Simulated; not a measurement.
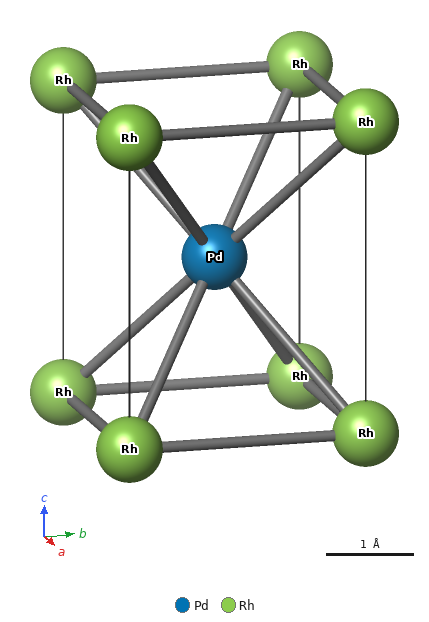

*The input geometry (ball-and-stick view of the cell of the calculation, seen slightly off an axis).*

# Run report: PdRh, single-point calculation

The run: single-point calculation of PdRh (P4/mmm, 2 atoms in the cell). Method and program: DFT PBE, scalar-relativistic, plane waves, PAW, no spin polarisation.

The structure was made by swapping elements on the sites of another compound; it need not be a known phase. It belongs to a series of runs on one base structure; here: CuAu (L1_0) type (P4/mmm, No. 123).

### Input
```yaml
crystal:
  lattice:
    - [2.8497803843, 0.0, 0.0]
    - [0.0, 2.8497803843, 0.0]
    - [0.0, 0.0, 3.7352478609]
  atoms:
    - { symbol: Pd, position: [0.5, 0.5, 0.5] }
    - { symbol: Rh, position: [0.0, 0.0, 0.0] }
basis:
  ecutwfc: 420
kpoints:
  mp_grid: { grid: [6, 6, 6] }
hamiltonian:
  xc: pbe
scf:
  occupations: { method: gaussian, width: 0.1 }
  lower_state_search: "off"
output:
  forces: true
  stress: true
  eigenvalues: true
```

Run on 1 thread of Intel Xeon (Granite Rapids), 192 GiB of memory available, shared host.

Launch command:
```bash
dft run input.yaml --threads 1 --pin off --max-ram 2560MiB --backend cpu --events-out ev --progress --plain --runs-dir out
```

### Log
```
Engine: dft, x86_64-unknown-linux-gnu
Pseudopotentials: kind: paw
Pseudopotential: Pd, paw, valence charge 18, recommended cutoff 420 eV (normal), Pd.paw
Pseudopotential: Rh, paw, valence charge 17, recommended cutoff 420 eV (normal), Rh.paw
Functional definition: PBE
  parameter kappa = 0.804
  parameter beta = 0.06672455060314922
  exchange = pbe_x(kappa = kappa, mu = beta*pi^2/3)
  correlation = pbe_c(beta = beta)
Crystal: 2 atoms, lattice volume = 30.335 Å³
Basis set: ecut = 420 eV, 609 PW (Γ), exchange–correlation on 40×40×50 points (8 copies of the dense FFT grid, shifted against one another)
Bands: 22, of which v1, the nominal top of the filled ones, is band 18 counted from 1 (17 counted from 0)
Symmetry: 16 space group operations
Space group: P4/mmm (ITA 123), of the structure as read, at distance tolerance 3.1e-5 Å
k-points: 40 of 216
Non-local potential: Pd, projectors of the file, l = 0: 2, l = 1: 2, l = 2: 2, l = 3: 1
Non-local potential: Rh, projectors of the file, l = 0: 3, l = 1: 2, l = 2: 2, l = 3: 1
PAW form: soft (Blöchl's): semilocal exchange-correlation on the pseudo side does not see the compensation charge
PAW one-centre angular grid: Pd, 590 points (default); XC on 64 Gauss nodes
PAW one-centre angular grid: Rh, 590 points (default); XC on 64 Gauss nodes
Initial density: superposition of atomic densities (neutral atoms: chi_scale 0, normalization atom), corrected by the library's trained network
Initial wavefunctions: pseudopotential atomic-orbital guess
Functional: x = pbe(κ = 0.804, μ = 0.2195149727645171), c = pbe(β = 0.06672455060314922)
SCF iter   1: F=—  HF=-13375.486684 eV  |F-HF|=—  |Δ(HF+E_count)|=         —  Δρ=9.28e-3  dr2=1.25e-2  ethr=1.77e-3  ⟨swp⟩=5.0  Hψ=3934  notcnv=0
preconditioner: auto → Kerker (q_TF=auto, 2.794 Å⁻¹)  [metal: Δε(μ)=0.018 eV  Ē_g=8.684 eV  σ=0.100 eV  W_gap=0.10  n_scr=14 (ndim 8)  ℏωp=29.4 eV  f_vac=0.000  D(μ)=3.54/eV (n_scr^D=48)]
SCF iter   2: F=—  HF=-13375.485682 eV  |F-HF|=—  |Δ(HF+E_count)|=   1.00e-3  Δρ=4.64e-3  dr2=2.90e-3  ethr=3.57e-5  ⟨swp⟩=1.1  Hψ=1208  notcnv=0
SCF iter   3: F=—  HF=-13375.485415 eV  |F-HF|=—  |Δ(HF+E_count)|=   2.66e-4  Δρ=6.38e-4  dr2=9.19e-5  ethr=8.28e-6  ⟨swp⟩=1.0  Hψ=872  notcnv=0
SCF iter   4: F=—  HF=-13375.485435 eV  |F-HF|=—  |Δ(HF+E_count)|=   1.96e-5  Δρ=1.52e-4  dr2=4.55e-6  ethr=2.62e-7  ⟨swp⟩=1.1  Hψ=874  notcnv=0
SCF iter   5: F=—  HF=-13375.485435 eV  |F-HF|=—  |Δ(HF+E_count)|=   1.26e-7  Δρ=3.95e-5  dr2=5.92e-7  ethr=1.30e-8  ⟨swp⟩=1.9  Hψ=1196  notcnv=0
SCF iter   6: F=-13375.485435 eV  HF=-13375.485435 eV  |F-HF|=3.38e-9  |Δ(HF+E_count)|=   1.90e-8  Δρ=1.16e-5  dr2=1.63e-8  ethr=2.86e-10  ⟨swp⟩=4.6  Hψ=2944  notcnv=0
SCF 1 converged in 6 iterations: F = -13375.485435 eV  dr2 = 1.63e-8
  greatest PAW one-centre occupation: 1.000 electrons in one spin orbital (limit 2), on the Rh atom at site 1 (counted from 0), in its partial waves of l = 0
SCF converged after 6 iterations
Free energy (F): -13375.485435 eV
Harris-Foulkes:  -13375.485435 eV  (|F-HF|=3.38e-9)
Internal energy: -13375.467539 eV  (E = F + TS)
E sigma→0 (E₀):  -13375.476487 eV
Entropy (-TS):   -0.017896 eV (-8.948 meV/atom)
Fermi energy:    19.365395 eV
--- Per-component energies (eV) ---
  E_band       = -273.427373
  E_kinetic    = 1083.685071
  E_local      = -3474.686319  (includes V_loc(G=0)·N_el)
  E_nonlocal   = 572.179301
  E_hartree    = 1317.108920
  E_xc         = -389.364179
  E_vxc        = -488.537300  (∫ρ·V_xc dr)
  E_paw        = -7336.949902  (= ΣΔE_a)
  E_vpaw       = -600.283975  (= ΣTr[D̂ρ^β])
  E_aug_tail   = 0.001083  (compensation charges beyond the density's cutoff)
  E_ewald      = -5147.441513
  E_smearing   = -0.017896  (= −TS)
  E_closure    = 0.000000  (closes the sum)
  Σ components = -13375.485435   (vs F -13375.485435, Δ=0.00e0)
--- Forces (eV/Å), atoms counted from 1 ---
  atom   1  Pd     0.00000000     0.00000000     0.00000000
  atom   2  Rh    -0.00000000    -0.00000000     0.00000000
  max |Σ_I F_I| component: 5.40e-29 eV/Å
--- Stress (GPa, compression-positive) ---
       -7.580874       0.000000       0.000000
        0.000000      -7.580874       0.000000
        0.000000       0.000000      -3.831123
  P = ⅓ Tr σ = -6.3310 GPa (-63.310 kbar)
--- Band table (eV; the first three rows and the last of 40) ---
  k-point 0: bands = ["-65.0207", "-58.8006", "-30.7918", "-30.6335", "-30.6335", "-26.6734", "-26.5652", "-26.5652", "12.2926", "14.0617", "14.3508", "16.4242", "16.4242", "17.1999", "17.8082", "18.6829", "19.7166", "19.9927", "19.9927", "23.6805", "31.3574", "31.3574"]
  k-point 1: bands = ["-65.0206", "-58.8006", "-30.7907", "-30.6329", "-30.6329", "-26.6789", "-26.5659", "-26.5659", "12.6598", "14.2476", "14.5021", "16.5679", "16.5679", "16.9708", "17.8858", "18.5005", "19.6163", "19.6310", "19.6310", "22.2008", "32.1392", "32.1392"]
  k-point 2: bands = ["-65.0204", "-58.8007", "-30.7887", "-30.6318", "-30.6318", "-26.6899", "-26.5673", "-26.5673", "13.6463", "14.6619", "14.9253", "16.3967", "16.9745", "16.9745", "18.0586", "18.0746", "18.8336", "18.8336", "19.3823", "19.7689", "34.1640", "34.1640"]
  k-point 39: bands = ["-64.9979", "-58.7658", "-30.7648", "-30.7648", "-30.7603", "-26.7588", "-26.7588", "-26.6537", "15.1327", "15.5322", "15.8072", "15.8072", "16.3321", "16.3321", "17.8380", "18.8066", "19.1084", "20.2450", "28.2114", "28.2114", "28.4166", "28.4166"]
```

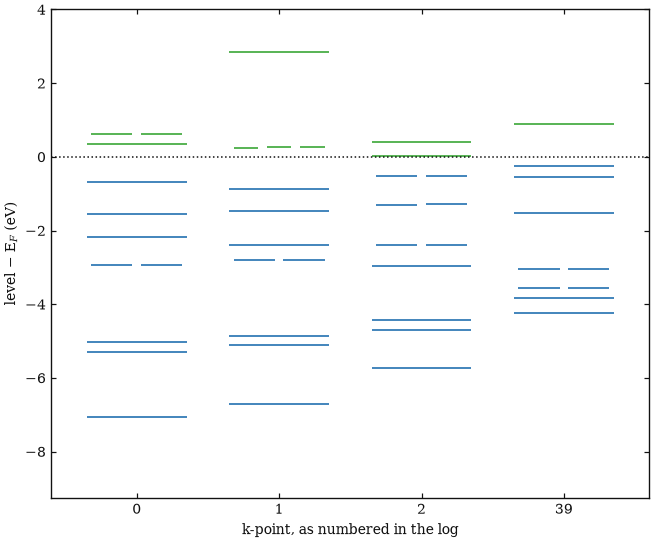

*Kohn–Sham levels near the Fermi level (dotted) at the few k-points that the log prints; levels within 0.02 eV of each other stand side by side.*

The system is metallic on the full mesh.

### Summary

```tsv
quantity	value
outcome	converged
space group (tolerance 0.01 Å)	P4/mmm (123)
electrons treated	35
free energy	−13375.4854 eV
Fermi energy	19.365 eV
gap on the k-point mesh	none (metallic)
pressure	−6.33 GPa
largest force (length of the vector)	under 0.001 eV/Å
wall time	0.77 s
peak memory	0.35 GiB
```

### Remarks

The cell is under a tension of 6.3 GPa at this level, so it is not at its equilibrium volume.
